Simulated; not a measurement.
Th$_{2}$N$_{3}$: geometry relaxation (part 1 of 2)

System: Th$_{2}$N$_{3}$ (P-3m1, 5 atoms in the cell).
Method: DFT PBE, scalar-relativistic, plane waves, PAW, no spin polarisation.

The structure was built on a prototype by a generator; it need not be a known phase. Figures and captions count atoms from 1; the log counts them from 0 in places.

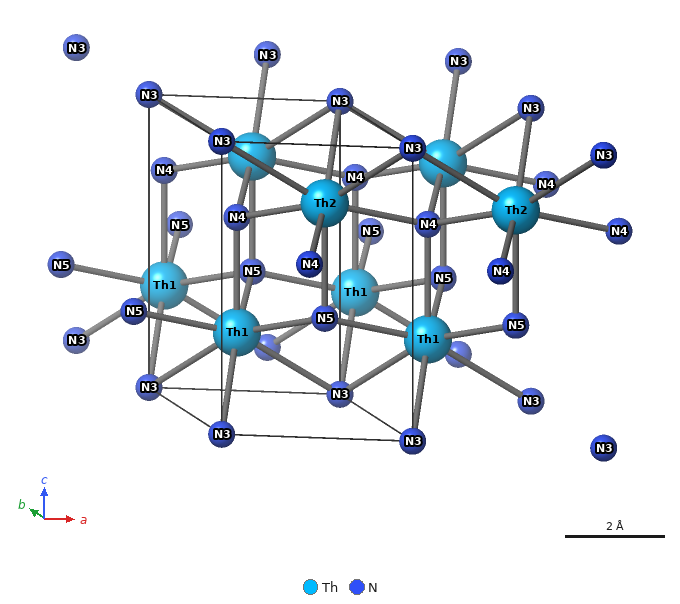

Fig. 1: The structure as given in the input (ball-and-stick view of the cell of the calculation, repeated 2 × 2 × 1, seen slightly off an axis; bonded neighbours outside the cell are drawn too; atoms are numbered from 1 in the order of the input).

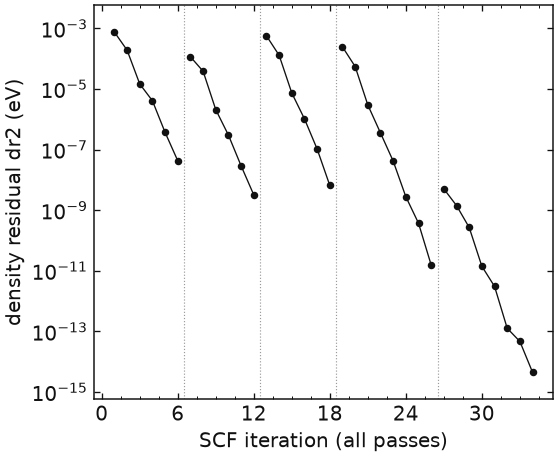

Fig. 2: Convergence of the self-consistent field: density residual dr2 against the SCF iteration. The dotted lines part the SCF passes of the relaxation: geometry steps, rejected trials and re-solves on a re-selected basis. The 5 passes take 6 to 8 iterations each, 34 in all.

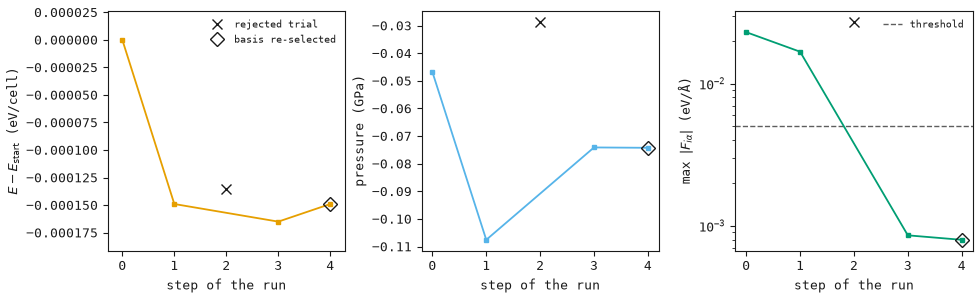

Fig. 3: Progress of the relaxation, step by step (the first geometry is step 0 here and step 1 in the log). No atom moves by more than 0.005 Å relative to the cell. Among the contacts that change: Th1–N4 2.418 → 2.413 Å. The space group stays P-3m1 (No. 164). Over 3 geometry steps the energy falls by 0.2 meV per cell of the calculation. Largest force component: 0.023 eV/Å at the start, 0.0008 eV/Å at the end. The pressure goes from −0.05 to −0.07 GPa. The line search rejected the trial step at point 2 (counted from 0) and went back. A last SCF at the same geometry on a re-selected plane-wave basis shifts the energy by +0.0 meV per cell of the calculation. (Atoms are counted from 1 in the order of the input.)

The input and output of the run follow.

## Input file
```yaml
crystal:
  lattice:
    - [3.9124579287, -1.0e-10, 0.0]
    - [-1.9562289643, 3.3882879575, 0.0]
    - [0.0, 0.0, 6.1587031031]
  atoms:
    - { symbol: Th, position: [0.3333333333, 0.6666666667, 0.2490850956] }
    - { symbol: Th, position: [0.6666666667, 0.3333333333, 0.7509149044] }
    - { symbol: "N", position: [0.0, 0.0, 0.0] }
    - { symbol: "N", position: [0.3333333333, 0.6666666667, 0.6417197099] }
    - { symbol: "N", position: [0.6666666667, 0.3333333333, 0.3582802901] }
basis:
  ecutwfc: 420
kpoints:
  mp_grid: { grid: [12, 12, 6] }
hamiltonian:
  xc: pbe
scf:
  occupations: { method: gaussian, width: 0.1 }
output:
  forces: true
  stress: true
  eigenvalues: true
relax:
  adjacent_minimum: "off"
  f_tol: 0.005
  max_steps: 40
  cell: { stress_tol: 0.05, fix: [volume] }
checkpoint:
  read: start.run
  write: ck
  compress: false
  write_wavefunctions: false
  write_every: 100000
```

Launched with:
```bash
dft run input.yaml --threads 2 --pin off --max-ram 5632MiB --backend cpu --events-out ev --progress --plain --runs-dir out
```

## Output
```
Engine: dft, x86_64-unknown-linux-gnu
Pseudopotentials: kind: paw
Pseudopotential: Th, paw, valence charge 12, recommended cutoff 420 eV (normal), Th.paw
Pseudopotential: N, paw, valence charge 5, recommended cutoff 420 eV (normal), N.paw
Functional definition: PBE
  parameter kappa = 0.804
  parameter beta = 0.06672455060314922
  exchange = pbe_x(kappa = kappa, mu = beta*pi^2/3)
  correlation = pbe_c(beta = beta)
Crystal: 5 atoms, lattice volume = 81.643 Å³
Basis set: ecut = 420 eV, 1617 PW (Γ), exchange–correlation on 54×54×90 points (8 copies of the dense FFT grid, shifted against one another)
Bands: 25, of which v1, the nominal top of the filled ones, is band 20 counted from 1 (19 counted from 0)
Symmetry: 12 space group operations
Space group: P-3m1 (ITA 164), of the structure as read, at distance tolerance 4.3e-5 Å
k-points: 100 of 864
Non-local potential: Th, projectors of the file, l = 0: 3, l = 1: 2, l = 2: 2, l = 3: 3
Non-local potential: N, projectors of the file, l = 0: 2, l = 1: 2, l = 2: 1
PAW form: soft (Blöchl's): semilocal exchange-correlation on the pseudo side does not see the compensation charge
PAW one-centre angular grid: Th, 590 points (default); XC on 64 Gauss nodes
PAW one-centre angular grid: N, 110 points (default); XC on 64 Gauss nodes
Initial density: read from a saved state, or passed on in memory by an earlier SCF of this step, an earlier step, the calling program or the single point that the run made first
Stability of the state it starts from, as read at its close in the unpolarized treatment: not read negative (Ritz values of 1 − χ₀K, real part plus size of imaginary part, from 1.0 to 1.0, by its mixing steps under the symmetry group of the SCF that read it)
Initial wavefunctions: pseudopotential atomic-orbital guess
Functional: x = pbe(κ = 0.804, μ = 0.2195149727645171), c = pbe(β = 0.06672455060314922)
iter 1 solved again at ethr=1.92e-6 eV; its pass at ethr=3.10e-3 eV (dr2=7.50e-4 eV) is discarded
SCF iter   1: F=—  HF=-27626.030186 eV  |F-HF|=—  |Δ(HF+E_count)|=         —  Δρ=1.38e-3  dr2=7.52e-4  ethr=1.92e-6  ⟨swp⟩=3.2  Hψ=17163  notcnv=0
preconditioner: auto → Kerker (q_TF=auto, 2.412 Å⁻¹)  [metal: Δε(μ)=0.011 eV  Ē_g=11.568 eV  σ=0.100 eV  W_gap=0.06  n_scr=22 (ndim 8)  ℏωp=24.3 eV  f_vac=0.000  D(μ)=3.84/eV (n_scr^D=34)]
SCF iter   2: F=—  HF=-27626.030040 eV  |F-HF|=—  |Δ(HF+E_count)|=   1.47e-4  Δρ=6.38e-4  dr2=1.91e-4  ethr=1.92e-6  ⟨swp⟩=1.0  Hψ=2500  notcnv=0
SCF iter   3: F=—  HF=-27626.029978 eV  |F-HF|=—  |Δ(HF+E_count)|=   6.21e-5  Δρ=9.66e-5  dr2=1.46e-5  ethr=4.89e-7  ⟨swp⟩=2.1  Hψ=3048  notcnv=0
SCF iter   4: F=—  HF=-27626.029991 eV  |F-HF|=—  |Δ(HF+E_count)|=   1.40e-5  Δρ=4.88e-5  dr2=4.08e-6  ethr=3.74e-8  ⟨swp⟩=2.0  Hψ=3486  notcnv=0
SCF iter   5: F=—  HF=-27626.029991 eV  |F-HF|=—  |Δ(HF+E_count)|=   8.08e-7  Δρ=1.92e-5  dr2=3.69e-7  ethr=1.05e-8  ⟨swp⟩=2.4  Hψ=3756  notcnv=0
SCF iter   6: F=-27626.029991 eV  HF=-27626.029991 eV  |F-HF|=5.07e-9  |Δ(HF+E_count)|=   1.03e-8  Δρ=5.78e-6  dr2=4.27e-8  ethr=2.56e-10  ⟨swp⟩=7.7  Hψ=11028  notcnv=0
SCF 1 converged in 6 iterations: F = -27626.029991 eV  dr2 = 4.27e-8
  greatest PAW one-centre occupation: 0.979 electrons in one spin orbital (limit 2), on the Th atom at site 1 (counted from 0), in its partial waves of l = 0
relax step   1: F+E_penalty+E_count = -27626.02999067 eV  Δ(F+E_penalty+E_count) = +0.000e0 eV  max|allowed force component| = 2.301e-2 eV/Å  Δτ_max = 0.0000 Å  P = -0.047 GPa  Ω = 81.643 Å³  fix = [volume]  reactions: volume -0.047 GPa  (6 SCF iters, dr2 threshold 1.00e-7 eV, accepted)
Initial density: handed on by an earlier stage of this run
Initial wavefunctions: those handed on with the density
iter 1 solved again at ethr=2.36e-7 eV; its pass at ethr=3.10e-3 eV (dr2=9.22e-5 eV) is discarded
SCF iter   1: F=—  HF=-27626.030154 eV  |F-HF|=—  |Δ(HF+E_count)|=         —  Δρ=3.26e-4  dr2=1.15e-4  ethr=2.36e-7  ⟨swp⟩=2.9  Hψ=17455  notcnv=0
preconditioner: auto → Kerker (q_TF=auto, 2.412 Å⁻¹)  [metal: Δε(μ)=0.008 eV  Ē_g=11.567 eV  σ=0.100 eV  W_gap=0.04  n_scr=22 (ndim 8)  ℏωp=24.3 eV  f_vac=0.000  D(μ)=3.90/eV (n_scr^D=34)]
SCF iter   2: F=—  HF=-27626.030149 eV  |F-HF|=—  |Δ(HF+E_count)|=   5.57e-6  Δρ=1.77e-4  dr2=3.84e-5  ethr=2.36e-7  ⟨swp⟩=2.0  Hψ=3585  notcnv=0
SCF iter   3: F=—  HF=-27626.030140 eV  |F-HF|=—  |Δ(HF+E_count)|=   8.82e-6  Δρ=4.20e-5  dr2=2.07e-6  ethr=9.84e-8  ⟨swp⟩=2.0  Hψ=3547  notcnv=0
SCF iter   4: F=—  HF=-27626.030140 eV  |F-HF|=—  |Δ(HF+E_count)|=   2.08e-7  Δρ=1.51e-5  dr2=2.99e-7  ethr=5.32e-9  ⟨swp⟩=2.0  Hψ=3367  notcnv=0
iter 5 did not close the SCF: its close was put off for the readings that it lacked (scf_convergence_deferred on its scf_iter line)
SCF iter   5: F=-27626.030140 eV  HF=-27626.030140 eV  |F-HF|=1.12e-8  |Δ(HF+E_count)|=   2.44e-8  Δρ=4.04e-6  dr2=2.90e-8  ethr=7.66e-10  ⟨swp⟩=2.7  Hψ=4292  notcnv=0
SCF iter   6: F=-27626.030140 eV  HF=-27626.030140 eV  |F-HF|=6.22e-10  |Δ(HF+E_count)|=   1.16e-9  Δρ=1.23e-6  dr2=3.19e-9  ethr=7.45e-11  ⟨swp⟩=3.3  Hψ=9589  notcnv=0
SCF 2 converged in 6 iterations: F = -27626.030140 eV  dr2 = 3.19e-9
relax step   2: F+E_penalty+E_count = -27626.03013974 eV  Δ(F+E_penalty+E_count) = -1.491e-4 eV  max|allowed force component| = 1.677e-2 eV/Å  Δτ_max = 0.0010 Å  P = -0.108 GPa  Ω = 81.643 Å³  fix = [volume]  reactions: volume -0.108 GPa  (6 SCF iters, dr2 threshold 1.30e-7 eV, accepted)
iter 1 solved again at ethr=1.47e-6 eV; its pass at ethr=3.10e-3 eV (dr2=5.72e-4 eV) is discarded
SCF iter   1: F=—  HF=-27626.030180 eV  |F-HF|=—  |Δ(HF+E_count)|=         —  Δρ=5.33e-4  dr2=5.66e-4  ethr=1.47e-6  ⟨swp⟩=1.1  Hψ=14727  notcnv=0
preconditioner: auto → Kerker (q_TF=auto, 2.412 Å⁻¹)  [metal: Δε(μ)=0.009 eV  Ē_g=11.569 eV  σ=0.100 eV  W_gap=0.05  n_scr=22 (ndim 8)  ℏωp=24.3 eV  f_vac=0.000  D(μ)=3.90/eV (n_scr^D=34)]
SCF iter   2: F=—  HF=-27626.030131 eV  |F-HF|=—  |Δ(HF+E_count)|=   4.89e-5  Δρ=2.11e-4  dr2=1.29e-4  ethr=1.45e-6  ⟨swp⟩=1.0  Hψ=2500  notcnv=0
SCF iter   3: F=—  HF=-27626.030116 eV  |F-HF|=—  |Δ(HF+E_count)|=   1.57e-5  Δρ=4.61e-5  dr2=7.35e-6  ethr=3.31e-7  ⟨swp⟩=1.6  Hψ=2712  notcnv=0
SCF iter   4: F=—  HF=-27626.030126 eV  |F-HF|=—  |Δ(HF+E_count)|=   9.98e-6  Δρ=2.98e-5  dr2=1.03e-6  ethr=1.89e-8  ⟨swp⟩=2.3  Hψ=3923  notcnv=0
SCF iter   5: F=—  HF=-27626.030126 eV  |F-HF|=—  |Δ(HF+E_count)|=   1.74e-7  Δρ=9.22e-6  dr2=1.04e-7  ethr=2.64e-9  ⟨swp⟩=2.0  Hψ=3372  notcnv=0
SCF iter   6: F=-27626.030126 eV  HF=-27626.030126 eV  |F-HF|=1.40e-9  |Δ(HF+E_count)|=   1.47e-9  Δρ=2.18e-6  dr2=6.55e-9  ethr=4.51e-11  ⟨swp⟩=6.5  Hψ=11039  notcnv=0
SCF 3 converged in 6 iterations: F = -27626.030126 eV  dr2 = 6.55e-9
relax step   3: F+E_penalty+E_count = -27626.03012554 eV  Δ(F+E_penalty+E_count) = +1.420e-5 eV  max|allowed force component| = 2.728e-2 eV/Å  Δτ_max = 0.0019 Å  P = -0.029 GPa  Ω = 81.643 Å³  energy of the carried Pulay correction = +5.964e-17 eV  fix = [volume]  (6 SCF iters, dr2 threshold 1.76e-8 eV, rejected (line search))
iter 1 solved again at ethr=6.31e-7 eV; its pass at ethr=3.10e-3 eV (dr2=2.46e-4 eV) is discarded
SCF iter   1: F=—  HF=-27626.030171 eV  |F-HF|=—  |Δ(HF+E_count)|=         —  Δρ=3.48e-4  dr2=2.44e-4  ethr=6.31e-7  ⟨swp⟩=1.0  Hψ=14789  notcnv=0
preconditioner: auto → Kerker (q_TF=auto, 2.412 Å⁻¹)  [metal: Δε(μ)=0.006 eV  Ē_g=11.567 eV  σ=0.100 eV  W_gap=0.04  n_scr=22 (ndim 8)  ℏωp=24.3 eV  f_vac=0.000  D(μ)=3.89/eV (n_scr^D=34)]
SCF iter   2: F=—  HF=-27626.030149 eV  |F-HF|=—  |Δ(HF+E_count)|=   2.12e-5  Δρ=1.37e-4  dr2=5.49e-5  ethr=6.24e-7  ⟨swp⟩=1.0  Hψ=2500  notcnv=0
SCF iter   3: F=—  HF=-27626.030157 eV  |F-HF|=—  |Δ(HF+E_count)|=   8.10e-6  Δρ=2.92e-5  dr2=2.96e-6  ethr=1.41e-7  ⟨swp⟩=1.8  Hψ=2796  notcnv=0
SCF iter   4: F=—  HF=-27626.030156 eV  |F-HF|=—  |Δ(HF+E_count)|=   1.13e-6  Δρ=1.71e-5  dr2=3.53e-7  ethr=7.59e-9  ⟨swp⟩=2.3  Hψ=3850  notcnv=0
SCF iter   5: F=—  HF=-27626.030156 eV  |F-HF|=—  |Δ(HF+E_count)|=   5.54e-8  Δρ=5.61e-6  dr2=4.18e-8  ethr=9.05e-10  ⟨swp⟩=2.0  Hψ=3399  notcnv=0
SCF iter   6: F=—  HF=-27626.030156 eV  |F-HF|=—  |Δ(HF+E_count)|=  7.13e-10  Δρ=1.40e-6  dr2=2.78e-9  ethr=1.07e-10  ⟨swp⟩=2.7  Hψ=4251  notcnv=0
SCF iter   7: F=—  HF=-27626.030156 eV  |F-HF|=—  |Δ(HF+E_count)|=  8.26e-10  Δρ=5.04e-7  dr2=3.72e-10  ethr=7.13e-12  ⟨swp⟩=2.1  Hψ=3513  notcnv=0
SCF iter   8: F=-27626.030156 eV  HF=-27626.030156 eV  |F-HF|=2.18e-11  |Δ(HF+E_count)|=  2.58e-10  Δρ=1.23e-7  dr2=1.55e-11  ethr=1.00e-12  ⟨swp⟩=5.1  Hψ=9826  notcnv=0
SCF 4 converged in 8 iterations: F = -27626.030156 eV  dr2 = 1.55e-11
```

Timing: the PBE fixed-volume relaxation behind this (5 atoms in its input) needed 39 s on 2 threads of Intel Xeon Platinum 8259CL (Skylake/Cascade Lake), with a peak memory of 0.56 GiB. The host was shared, and the program was a development build.
